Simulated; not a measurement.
# Si on Al(100): change of the work function, part 2 of 6

How does Si on the hollow site change the work function of Al(100) as the layer fills?

Plane-wave DFT, LDA, built-in PAW.

So far, work function, upper face (eV): step 2 (the clean slab) 4.49.

**3. Adsorbate added, k-mesh 3×3×1, coverage 0.0625 ML**

System of this step: Si/Al(100). The cell holds 65 atoms: 64 Al and 1 Si. Cell: a = 11.455 Å, b = 11.455 Å, c = 25.471 Å, α = 90.0°, β = 90.0°, γ = 90.0°. Vacuum lies along c.

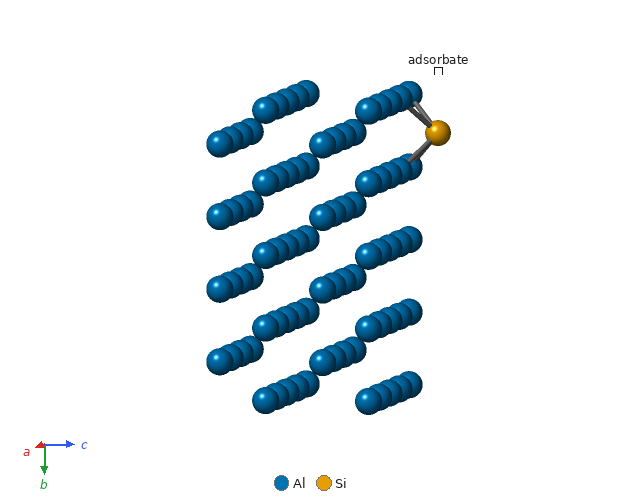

The cell of this step (aluminium blue, silicon orange). Bonds to atoms that aren't drawn are left out. Some periodic images of atoms are drawn too.

The clean slab as it ended is repeated in the plane and the adsorbate is set on one face; the cell's size fixes the coverage, and the k-mesh shrinks with it to keep the sampling density about even. Adsorbate and upper layers relax, since the dipole depends on the height.

Input file input.yaml:

```yaml
crystal:
  lattice:
    - [11.4551298552, 0.0, 0.0]
    - [0.0, 11.4551298552, 0.0]
    - [0.0, 0.0, 25.4709988244]
  atoms:
    - { symbol: Al, position: [0.125, 0.125, 0.3533430339] }
    - { symbol: Al, position: [0.0, 0.0, 0.4328452164] }
    - { symbol: Al, position: [0.125, 0.125, 0.5139455512] }
    - { symbol: Al, position: [0.0, 0.0, 0.5934962226] }
    - { symbol: Al, position: [0.125, 0.375, 0.3533430339] }
    - { symbol: Al, position: [0.0, 0.25, 0.4328452164] }
    - { symbol: Al, position: [0.125, 0.375, 0.5139455512] }
    - { symbol: Al, position: [0.0, 0.25, 0.5934962226] }
    - { symbol: Al, position: [0.125, 0.625, 0.3533430339] }
    - { symbol: Al, position: [0.0, 0.5, 0.4328452164] }
    - { symbol: Al, position: [0.125, 0.625, 0.5139455512] }
    - { symbol: Al, position: [0.0, 0.5, 0.5934962226] }
    - { symbol: Al, position: [0.125, 0.875, 0.3533430339] }
    - { symbol: Al, position: [0.0, 0.75, 0.4328452164] }
    - { symbol: Al, position: [0.125, 0.875, 0.5139455512] }
    - { symbol: Al, position: [0.0, 0.75, 0.5934962226] }
    - { symbol: Al, position: [0.375, 0.125, 0.3533430339] }
    - { symbol: Al, position: [0.25, 0.0, 0.4328452164] }
    - { symbol: Al, position: [0.375, 0.125, 0.5139455512] }
    - { symbol: Al, position: [0.25, 0.0, 0.5934962226] }
    - { symbol: Al, position: [0.375, 0.375, 0.3533430339] }
    - { symbol: Al, position: [0.25, 0.25, 0.4328452164] }
    - { symbol: Al, position: [0.375, 0.375, 0.5139455512] }
    - { symbol: Al, position: [0.25, 0.25, 0.5934962226] }
    - { symbol: Al, position: [0.375, 0.625, 0.3533430339] }
    - { symbol: Al, position: [0.25, 0.5, 0.4328452164] }
    - { symbol: Al, position: [0.375, 0.625, 0.5139455512] }
    - { symbol: Al, position: [0.25, 0.5, 0.5934962226] }
    - { symbol: Al, position: [0.375, 0.875, 0.3533430339] }
    - { symbol: Al, position: [0.25, 0.75, 0.4328452164] }
    - { symbol: Al, position: [0.375, 0.875, 0.5139455512] }
    - { symbol: Al, position: [0.25, 0.75, 0.5934962226] }
    - { symbol: Al, position: [0.625, 0.125, 0.3533430339] }
    - { symbol: Al, position: [0.5, 0.0, 0.4328452164] }
    - { symbol: Al, position: [0.625, 0.125, 0.5139455512] }
    - { symbol: Al, position: [0.5, 0.0, 0.5934962226] }
    - { symbol: Al, position: [0.625, 0.375, 0.3533430339] }
    - { symbol: Al, position: [0.5, 0.25, 0.4328452164] }
    - { symbol: Al, position: [0.625, 0.375, 0.5139455512] }
    - { symbol: Al, position: [0.5, 0.25, 0.5934962226] }
    - { symbol: Al, position: [0.625, 0.625, 0.3533430339] }
    - { symbol: Al, position: [0.5, 0.5, 0.4328452164] }
    - { symbol: Al, position: [0.625, 0.625, 0.5139455512] }
    - { symbol: Al, position: [0.5, 0.5, 0.5934962226] }
    - { symbol: Al, position: [0.625, 0.875, 0.3533430339] }
    - { symbol: Al, position: [0.5, 0.75, 0.4328452164] }
    - { symbol: Al, position: [0.625, 0.875, 0.5139455512] }
    - { symbol: Al, position: [0.5, 0.75, 0.5934962226] }
    - { symbol: Al, position: [0.875, 0.125, 0.3533430339] }
    - { symbol: Al, position: [0.75, 0.0, 0.4328452164] }
    - { symbol: Al, position: [0.875, 0.125, 0.5139455512] }
    - { symbol: Al, position: [0.75, 0.0, 0.5934962226] }
    - { symbol: Al, position: [0.875, 0.375, 0.3533430339] }
    - { symbol: Al, position: [0.75, 0.25, 0.4328452164] }
    - { symbol: Al, position: [0.875, 0.375, 0.5139455512] }
    - { symbol: Al, position: [0.75, 0.25, 0.5934962226] }
    - { symbol: Al, position: [0.875, 0.625, 0.3533430339] }
    - { symbol: Al, position: [0.75, 0.5, 0.4328452164] }
    - { symbol: Al, position: [0.875, 0.625, 0.5139455512] }
    - { symbol: Al, position: [0.75, 0.5, 0.5934962226] }
    - { symbol: Al, position: [0.875, 0.875, 0.3533430339] }
    - { symbol: Al, position: [0.75, 0.75, 0.4328452164] }
    - { symbol: Al, position: [0.875, 0.875, 0.5139455512] }
    - { symbol: Al, position: [0.75, 0.75, 0.5934962226] }
    - { symbol: Si, position: [0.125, 0.125, 0.6466569661] }
kpoints:
  mp_grid: { grid: [3, 3, 1] }
hamiltonian:
  xc: lda
scf:
  occupations: { method: fermi_dirac, width: 0.1 }
  convergence: { dr2_threshold: 1.0e-08 }
efield:
  axis: 3
  dipole_correction: true
  ramp_position: 0.97
  ramp_width: 0.06
relax:
  f_tol: 0.02
  max_steps: 60
  constraints:
    - { sites: [0, 1, 4, 5, 8, 9, 12, 13, 16, 17, 20, 21, 24, 25, 28, 29, 32, 33, 36, 37, 40, 41, 44, 45, 48, 49, 52, 53, 56, 57, 60, 61] }
output:
  bader: true
  write_potential: true
  write_density: true
  volumetric_format: npy
```

Command:

```bash
$ dft run input.yaml --threads 4 --pin off --max-ram 6144MiB --backend cpu --events-out ev --progress --plain --runs-dir out
```

Numbers of over 12 decimals in the logs are rounded to 6 here.

The log of the run:

```text
[...]
Crystal: 65 atoms, lattice volume = 3342.304 Å³
Basis set: ecut = 420 eV, 65357 PW (Γ)
Bands: 163, of which v1, the nominal top of the filled ones, is band 98 counted from 1 (97 counted from 0)
Symmetry: 8 space group operations
[...]
k-points: 3 of 9
[...]
SCF iter   1: F=—  HF=-33414.020957 eV  |F-HF|=—  |Δ(HF+E_count)|=         —  Δρ=2.40e-3  dr2=1.58e0  ethr=1.77e-3  p=-0.138 e·Å  D=-7.48e-3 V/Å  ΔV_dip=0.19 eV  dr2_dipole=1.25e-1  V_vac-E_F(+/−)=4.56/4.37 eV  ⟨swp⟩=7.7  Hψ=2830  notcnv=0  defer=4
[...]
SCF iter   8: F=-33413.872274 eV  HF=-33413.872274 eV  |F-HF|=4.90e-9  |Δ(HF+E_count)|=   8.47e-8  Δρ=2.59e-7  dr2=5.83e-9  ethr=5.10e-12  p=-0.075 e·Å  D=-4.04e-3 V/Å  ΔV_dip=0.10 eV  dr2_dipole=9.96e-10  V_vac-E_F(+/−)=4.58/4.47 eV  ⟨swp⟩=10.0  Hψ=3641  notcnv=0
SCF 1 converged in 8 iterations: F = -33413.872274 eV  dr2 = 5.83e-9
[...]
relax step   1: F+E_penalty+E_count = -33413.87227397 eV  Δ(F+E_penalty+E_count) = +0.000e0 eV  max|allowed force component| = 1.255e0 eV/Å  Δτ_max = 0.0000 Å  (8 SCF iters, accepted)
[...]
SCF iter   9: F=-33414.265225 eV  HF=-33414.265225 eV  |F-HF|=7.93e-10  |Δ(HF+E_count)|=   5.31e-8  Δρ=1.72e-7  dr2=3.43e-9  ethr=5.10e-12  p=-0.081 e·Å  D=-4.38e-3 V/Å  ΔV_dip=0.11 eV  dr2_dipole=3.44e-11  V_vac-E_F(+/−)=4.60/4.48 eV  ⟨swp⟩=10.7  Hψ=3171  notcnv=0
SCF 2 converged in 9 iterations: F = -33414.265225 eV  dr2 = 3.43e-9
[...]
relax step   2: F+E_penalty+E_count = -33414.26522537 eV  Δ(F+E_penalty+E_count) = -3.930e-1 eV  max|allowed force component| = 4.428e-1 eV/Å  Δτ_max = 0.1951 Å  (9 SCF iters, accepted)
SCF iter   1: F=—  HF=-33414.320061 eV  |F-HF|=—  |Δ(HF+E_count)|=         —  Δρ=6.47e-4  dr2=1.07e-1  ethr=7.07e-4  p=-0.081 e·Å  D=-4.38e-3 V/Å  ΔV_dip=0.11 eV  dr2_dipole=5.07e-3  V_vac-E_F(+/−)=4.59/4.48 eV  ⟨swp⟩=3.7  Hψ=1070  notcnv=0  defer=35
[...]
SCF iter   7: F=-33414.305361 eV  HF=-33414.305361 eV  |F-HF|=1.29e-8  |Δ(HF+E_count)|=   1.18e-7  Δρ=3.09e-7  dr2=8.13e-9  ethr=5.10e-12  p=-0.085 e·Å  D=-4.60e-3 V/Å  ΔV_dip=0.12 eV  dr2_dipole=1.09e-9  V_vac-E_F(+/−)=4.60/4.48 eV  ⟨swp⟩=10.3  Hψ=3666  notcnv=0
SCF 3 converged in 7 iterations: F = -33414.305361 eV  dr2 = 8.13e-9
[...]
relax step   3: F+E_penalty+E_count = -33414.30536143 eV  Δ(F+E_penalty+E_count) = -4.014e-2 eV  max|allowed force component| = 9.473e-2 eV/Å  Δτ_max = 0.0758 Å  (7 SCF iters, accepted)
[...]
relax step   4: F+E_penalty+E_count = -33414.30676200 eV  Δ(F+E_penalty+E_count) = -1.401e-3 eV  max|allowed force component| = 1.833e-2 eV/Å  Δτ_max = 0.0205 Å  (6 SCF iters, accepted)
SCF iter   1: F=—  HF=-33414.307487 eV  |F-HF|=—  |Δ(HF+E_count)|=         —  Δρ=9.57e-5  dr2=1.45e-3  ethr=3.30e-6  p=-0.088 e·Å  D=-4.75e-3 V/Å  ΔV_dip=0.12 eV  dr2_dipole=3.59e-5  V_vac-E_F(+/−)=4.60/4.48 eV  ⟨swp⟩=2.3  Hψ=961  notcnv=0  defer=35
[...]
SCF iter   6: F=-33414.307212 eV  HF=-33414.307212 eV  |F-HF|=5.81e-9  |Δ(HF+E_count)|=   3.90e-8  Δρ=1.88e-7  dr2=2.07e-9  ethr=5.10e-12  p=-0.090 e·Å  D=-4.89e-3 V/Å  ΔV_dip=0.12 eV  dr2_dipole=1.24e-10  V_vac-E_F(+/−)=4.61/4.48 eV  ⟨swp⟩=11.7  Hψ=3240  notcnv=0
SCF 5 converged in 6 iterations: F = -33414.307212 eV  dr2 = 2.07e-9
relax step   5: F+E_penalty+E_count = -33414.30721194 eV  Δ(F+E_penalty+E_count) = -4.499e-4 eV  max|allowed force component| = 1.385e-2 eV/Å  Δτ_max = 0.0153 Å  (6 SCF iters, accepted)
NSCF: frozen V_eff on 3 k-points
the band table was solved once a step of the walk had ended and its energy, with any forces and stress, was formed, with the checks that follow a solve (2907 applications of the Hamiltonian). They found nothing against the state; the energy, forces and stress were not computed again (output.eigenvalues in the input reference)
[...]
SCF converged after 6 iterations
Free energy (F): -33414.307212 eV
[...]
Internal energy: -33413.437247 eV  (E = F + TS)
E sigma→0 (E₀):  -33413.872230 eV
Entropy (-TS):   -0.869965 eV (-13.384 meV/atom)
Fermi energy:    -0.550402 eV
Dipole field:    D = -0.004895 V/Å  (p = -0.090414 e·Å, saw-weighted, corrected)
Work function:   Φ+ = 4.6079 eV   Φ− = 4.4832 eV
[...]
--- Forces (eV/Å), atoms counted from 1 ---
  atom   1  Al    -0.00000000     0.00000000     0.11116086
  atom   2  Al    -0.00779303    -0.00779303    -0.03830298
  atom   3  Al     0.00000000     0.00000000    -0.01385463
  atom   4  Al     0.00696829     0.00696829     0.00149846
  atom   5  Al     0.00000000     0.02659335     0.05376690
  atom   6  Al    -0.00779303     0.00779303    -0.03830298
  atom   7  Al     0.00000000    -0.00133931     0.00244117
  atom   8  Al     0.00696829    -0.00696829     0.00149846
  atom   9  Al     0.00000000     0.00000000     0.06085961
  atom  10  Al     0.03432623    -0.01675246    -0.05837914
  atom  11  Al    -0.00000000     0.00000000    -0.00134395
  atom  12  Al    -0.00025591    -0.00003929    -0.00051481
  atom  13  Al     0.00000000    -0.02659335     0.05376690
  atom  14  Al     0.03432623     0.01675246    -0.05837914
  atom  15  Al     0.00000000     0.00133931     0.00244117
  atom  16  Al    -0.00025591     0.00003929    -0.00051481
  atom  17  Al     0.02659335     0.00000000     0.05376690
  atom  18  Al     0.00779303    -0.00779303    -0.03830298
  atom  19  Al    -0.00133931     0.00000000     0.00244117
  atom  20  Al    -0.00696829     0.00696829     0.00149846
  atom  21  Al    -0.02408760    -0.02408760     0.07464954
  atom  22  Al     0.00779303     0.00779303    -0.03830298
  atom  23  Al     0.00006258     0.00006258     0.00142202
  atom  24  Al    -0.00696829    -0.00696829     0.00149846
  atom  25  Al     0.00641175     0.00000000     0.05592617
  atom  26  Al    -0.03432623    -0.01675246    -0.05837914
  atom  27  Al    -0.00026067     0.00000000    -0.00191104
  atom  28  Al     0.00025591    -0.00003929    -0.00051481
  atom  29  Al    -0.02408760     0.02408760     0.07464954
  atom  30  Al    -0.03432623     0.01675246    -0.05837914
  atom  31  Al     0.00006258    -0.00006258     0.00142202
  atom  32  Al     0.00025591     0.00003929    -0.00051481
  atom  33  Al    -0.00000000     0.00000000     0.06085961
  atom  34  Al    -0.01675246     0.03432623    -0.05837914
  atom  35  Al    -0.00000000     0.00000000    -0.00134395
  atom  36  Al    -0.00003929    -0.00025591    -0.00051481
  atom  37  Al     0.00000000     0.00641175     0.05592617
  atom  38  Al    -0.01675246    -0.03432623    -0.05837914
  atom  39  Al     0.00000000    -0.00026067    -0.00191104
  atom  40  Al    -0.00003929     0.00025591    -0.00051481
[...]
atom  54  Al     0.01675246    -0.03432623    -0.05837914
  atom  55  Al    -0.00006258     0.00006258     0.00142202
  atom  56  Al     0.00003929     0.00025591    -0.00051481
  atom  57  Al    -0.00641175     0.00000000     0.05592617
  atom  58  Al     0.01375336    -0.01375336    -0.08519195
  atom  59  Al     0.00026067     0.00000000    -0.00191104
  atom  60  Al     0.00045455    -0.00045455     0.00000372
  atom  61  Al     0.02408760     0.02408760     0.07464954
  atom  62  Al     0.01375336     0.01375336    -0.08519195
  atom  63  Al    -0.00006258    -0.00006258     0.00142202
  atom  64  Al     0.00045455     0.00045455     0.00000372
  atom  65  Si     0.00000000     0.00000000     0.00105949
  max |Σ_I F_I| component: 2.40e-3 eV/Å
--- Band table (eV) ---
  k-point 0: bands = [... 94 lower, -0.6399, -0.4594, -0.4015, -0.3812, -0.3812, -0.3802, -0.3183, -0.2118, ... 61 higher]
  k-point 1: bands = [... 94 lower, -0.7968, -0.7752, -0.7150, -0.6473, -0.5313, -0.4921, -0.4687, -0.4444, ... 61 higher]
  k-point 2: bands = [... 94 lower, -0.9194, -0.7919, -0.6783, -0.5689, -0.3850, -0.3762, -0.3113, -0.2205, ... 61 higher]
--- Relaxed structure (5 steps of the walk, 5 accepted, 0 SCFs on fresh bases) ---
  F+E_penalty+E_count = -33414.30721194 eV   max|allowed force component| = 1.385e-2 eV/Å
  atoms:
    - { symbol: Al, position: [0.125, 0.125, 0.353343] }
    - { symbol: Al, position: [0.0, 0.0, 0.432845] }
    - { symbol: Al, position: [0.125, 0.125, 0.512619] }
    - { symbol: Al, position: [-0.00335719, -0.00335719, 0.589734] }
    - { symbol: Al, position: [0.125, 0.375, 0.353343] }
    - { symbol: Al, position: [0.0, 0.25, 0.432845] }
    - { symbol: Al, position: [0.125, 0.371600, 0.510575] }
    - { symbol: Al, position: [-0.00335719, 0.253357, 0.589734] }
    - { symbol: Al, position: [0.125, 0.625, 0.353343] }
    - { symbol: Al, position: [0.0, 0.5, 0.432845] }
    - { symbol: Al, position: [0.125, 0.625, 0.509834] }
    - { symbol: Al, position: [-0.00033884, 0.500355, 0.587476] }
    - { symbol: Al, position: [0.125, 0.875, 0.353343] }
    - { symbol: Al, position: [0.0, 0.75, 0.432845] }
    - { symbol: Al, position: [0.125, 0.878400, 0.510575] }
    - { symbol: Al, position: [-0.00033884, 0.749645, 0.587476] }
    - { symbol: Al, position: [0.375, 0.125, 0.353343] }
    - { symbol: Al, position: [0.25, 0.0, 0.432845] }
    - { symbol: Al, position: [0.371600, 0.125, 0.510575] }
    - { symbol: Al, position: [0.253357, -0.00335719, 0.589734] }
    - { symbol: Al, position: [0.375, 0.375, 0.353343] }
    - { symbol: Al, position: [0.25, 0.25, 0.432845] }
    - { symbol: Al, position: [0.375483, 0.375483, 0.508880] }
    - { symbol: Al, position: [0.253357, 0.253357, 0.589734] }
    - { symbol: Al, position: [0.375, 0.625, 0.353343] }
    - { symbol: Al, position: [0.25, 0.5, 0.432845] }
    - { symbol: Al, position: [0.374727, 0.625, 0.509223] }
    - { symbol: Al, position: [0.250339, 0.500355, 0.587476] }
    - { symbol: Al, position: [0.375, 0.875, 0.353343] }
    - { symbol: Al, position: [0.25, 0.75, 0.432845] }
    - { symbol: Al, position: [0.375483, 0.874517, 0.508880] }
    - { symbol: Al, position: [0.250339, 0.749645, 0.587476] }
    - { symbol: Al, position: [0.625, 0.125, 0.353343] }
    - { symbol: Al, position: [0.5, 0.0, 0.432845] }
    - { symbol: Al, position: [0.625, 0.125, 0.509834] }
    - { symbol: Al, position: [0.500355, -0.00033884, 0.587476] }
    - { symbol: Al, position: [0.625, 0.375, 0.353343] }
    - { symbol: Al, position: [0.5, 0.25, 0.432845] }
    - { symbol: Al, position: [0.625, 0.374727, 0.509223] }
    - { symbol: Al, position: [0.500355, 0.250339, 0.587476] }
[...]
- { symbol: Al, position: [0.875, 0.375, 0.353343] }
    - { symbol: Al, position: [0.75, 0.25, 0.432845] }
    - { symbol: Al, position: [0.874517, 0.375483, 0.508880] }
    - { symbol: Al, position: [0.749645, 0.250339, 0.587476] }
    - { symbol: Al, position: [0.875, 0.625, 0.353343] }
    - { symbol: Al, position: [0.75, 0.5, 0.432845] }
    - { symbol: Al, position: [0.875273, 0.625, 0.509223] }
    - { symbol: Al, position: [0.750153, 0.499847, 0.587315] }
    - { symbol: Al, position: [0.875, 0.875, 0.353343] }
    - { symbol: Al, position: [0.75, 0.75, 0.432845] }
    - { symbol: Al, position: [0.874517, 0.874517, 0.508880] }
    - { symbol: Al, position: [0.750153, 0.750153, 0.587315] }
    - { symbol: Si, position: [0.125, 0.125, 0.648139] }
--- Bader charges: 65 sites ---
  site symbol  charge [e]  shift [e]
     0     Al      0.0237     0.0000
     1     Al     -0.0208     0.0000
     2     Al     -0.0062     0.0000
     3     Al      0.3628     0.0018
     4     Al      0.0165     0.0000
     5     Al     -0.0208     0.0000
     6     Al     -0.0364     0.0000
     7     Al      0.3628     0.0018
     8     Al      0.0186     0.0000
     9     Al     -0.0024     0.0000
    10     Al     -0.0143     0.0000
    11     Al      0.0053     0.0000
    12     Al      0.0165     0.0000
    13     Al     -0.0025     0.0000
    14     Al     -0.0364     0.0000
    15     Al      0.0052     0.0000
    16     Al      0.0165     0.0000
    17     Al     -0.0208     0.0000
    18     Al     -0.0364     0.0000
    19     Al      0.3628     0.0018
    20     Al      0.0128     0.0000
    21     Al     -0.0208     0.0000
    22     Al     -0.0049     0.0000
    23     Al      0.3628     0.0018
    24     Al      0.0025     0.0000
    25     Al     -0.0025     0.0000
    26     Al     -0.0008     0.0000
    27     Al      0.0052     0.0000
    28     Al      0.0128     0.0000
    29     Al     -0.0024     0.0000
    30     Al     -0.0049     0.0000
    31     Al      0.0052     0.0000
    32     Al      0.0186     0.0000
    33     Al     -0.0025     0.0000
    34     Al     -0.0143     0.0000
    35     Al      0.0052     0.0000
    36     Al      0.0025     0.0000
    37     Al     -0.0024     0.0000
    38     Al     -0.0008     0.0000
    39     Al      0.0052     0.0000
[...]
53     Al     -0.0025     0.0000
    54     Al     -0.0049     0.0000
    55     Al      0.0052     0.0000
    56     Al      0.0025     0.0000
    57     Al     -0.0268     0.0000
    58     Al     -0.0008     0.0000
    59     Al      0.0184     0.0000
    60     Al      0.0128     0.0000
    61     Al     -0.0268     0.0000
    62     Al     -0.0049     0.0000
    63     Al      0.0184     0.0000
    64     Si     -1.3623     0.0072
  estimated error of the sums over rays = 4.6e-4 e
```

Run time: 5.5 min. Hardware: 4 threads of Arm Neoverse V2, shared host; peak memory 5 GiB.

Step by step:

| step | energy less that of the first step (eV) | largest force component (eV/Å) |
| --- | --- | --- |
| 1 | 0.0000 | 1.2551 |
| 2 | -0.3930 | 0.4428 |
| 3 | -0.4331 | 0.0947 |
| 4 | -0.4345 | 0.0183 |
| 5 | -0.4349 | 0.0139 |

Forces are held to the 8 operations that the run works with; a distortion that breaks them can't arise in this run.

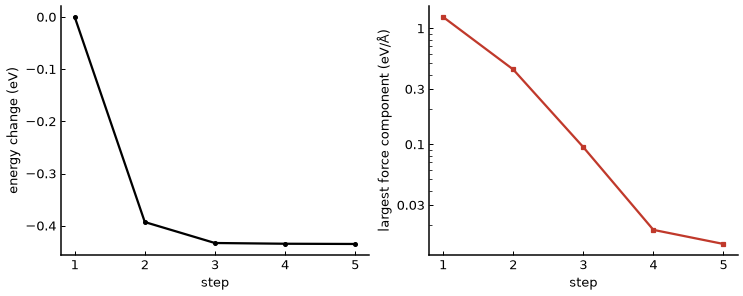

Energy and largest force along the relaxation.

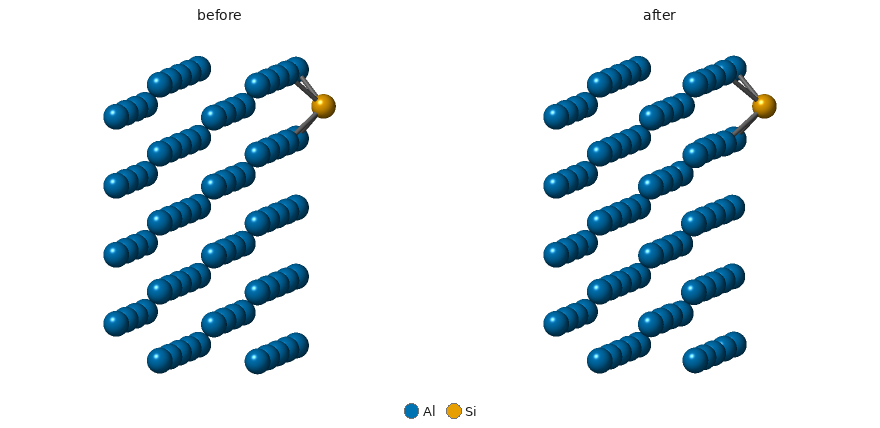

Before and after, at one scale. Bonds to atoms that aren't drawn are left out.

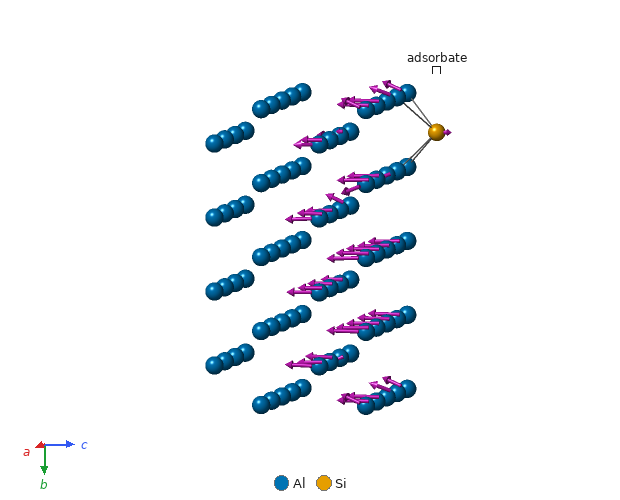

Displacements in the relaxation, exaggerated; the longest in the cell stands for 0.16 Å. Bonds to atoms that aren't drawn are left out. Some periodic images of atoms are drawn too.

The atoms that moved most (Å):

| atom | dx | dy | dz | length |
| --- | --- | --- | --- | --- |
| Al64 | 0.002 | 0.002 | -0.157 | 0.157 |
| Al48 | -0.002 | 0.002 | -0.157 | 0.157 |
| Al60 | 0.002 | -0.002 | -0.157 | 0.157 |
| Al44 | -0.002 | -0.002 | -0.157 | 0.157 |
| Al12 | -0.004 | 0.004 | -0.153 | 0.153 |
| Al28 | 0.004 | 0.004 | -0.153 | 0.153 |
| Al40 | 0.004 | 0.004 | -0.153 | 0.153 |
| Al36 | 0.004 | -0.004 | -0.153 | 0.153 |

Numbers from this step:

```
energy at zero smearing        : -33413.8722 eV
work function, upper face      : 4.608 eV
work function, lower face      : 4.483 eV
dipole along the normal        : -0.09041 e·Å
step between the vacuum levels : 0.1247 eV
```

Running mean over 2.025 Å of the planar mean; the ramp of the sawtooth is left out. The electron's electrostatic potential energy less the Fermi level by z:

| z (Å) | electron's electrostatic potential energy less the Fermi level (eV) |
| --- | --- |
| 3 | 4.48 |
| 4 | 4.48 |
| 5 | 4.48 |
| 6 | 4.41 |
| 7 | 3.66 |
| 8 | -0.425 |
| 9 | -4.13 |
| 10 | -4.50 |
| 11 | -4.58 |
| 12 | -4.76 |
| 13 | -4.61 |
| 14 | -4.64 |
| 15 | -4.25 |
| 16 | -0.834 |
| 17 | 3.20 |
| 18 | 4.38 |
| 19 | 4.59 |
| 20 | 4.61 |
| 21 | 4.61 |
| 22 | 4.61 |

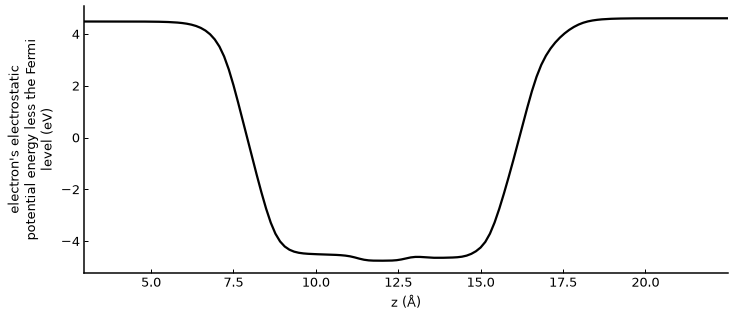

Electron's electrostatic potential energy less the Fermi level against z.

The relaxation took 5 steps and lowered the energy by 0.43 eV; the largest force on the free atoms ends at 0.014 eV/Å.

The covered face has 4.61 eV, +0.12 eV against the clean one; the bare back face has moved by -0.01 eV, a measure of how thin the slab is.

[end of part 2 of 6]

[Logs are printed without paths, hosts, clocks, repeated set-up lines and the standing remarks that a program may print on its own settings, such as how far it seeks lower states.]

[Hosts, paths, dates, database ids (printed as entryN), source tags and the programs' standing remarks are cut or masked in the printed files.]

[Maps of the electrostatic potential energy from the program leave out the sawtooth potential of an applied field or a dipole correction, so their vacuum need not be flat; planar profiles and work functions include it.]
